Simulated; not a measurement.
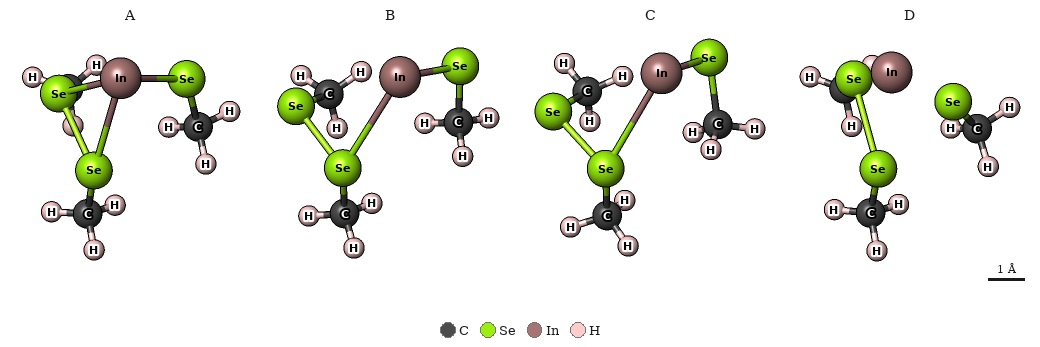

4 geometries from one relaxation of C₃H₉InSe₃ (coarse preliminary run), in shuffled order. Style: ball-and-stick. Shown at a tilt.

The start comes from a force field.

All numbers below come from RKS PBE-D4/def2-SVP. (force threshold 0.03 eV/Å; at most 200 steps)

Order the frames from highest to lowest energy.

D, A, B, C. They are steps 0, 5, 10, 25, at +426.5 kJ/mol, +159.5 kJ/mol, +15.5 kJ/mol relative to the last. The atom that moves furthest after the best rigid fit is the In atom (1.71 Å). By element the largest moves are In 1.71 Å, Se 1.56 Å, H 1.22 Å, C 0.36 Å. Near-neighbour distances that change, for instance: Se–Se 2.900 → 4.674 Å, Se–Se 2.916 → 4.493 Å, In–Se 3.537 → 2.709 Å, Se–Se 2.841 → 2.363 Å. New bonds form: In–Se (3.54 → 2.71 Å). Among the angles between lasting bonds that change: Se–C–H 110.8° → 104.5°, Se–C–H 112.0° → 106.0°, H–C–H 114.6° → 109.0°. Among other motions, torsion angles change about C–Se by about 60°, Se–Se by about 55°. After 24 accepted moves (25 points after the start) the energy has fallen by 426.5 kJ/mol. The largest force component goes from 2.8 to 0.018 eV/Å. The line search rejected the trial step at point 22 of the run, counted from 0. The forces were under the threshold at step 17 (counted from 0), but the run went on from there.

Time and hardware: the run behind this (16 atoms in its input) took 36 s of wall time on one NVIDIA H100 GPU, with 4 threads of AMD EPYC 7R13. The command was `dft run in.yaml --threads 4 --pin off --events-out ev --progress --plain --max-ram 46080MiB --backend cuda --devices 0, --max-vram 37GiB`. The host and GPU were shared, and the program was a development build.
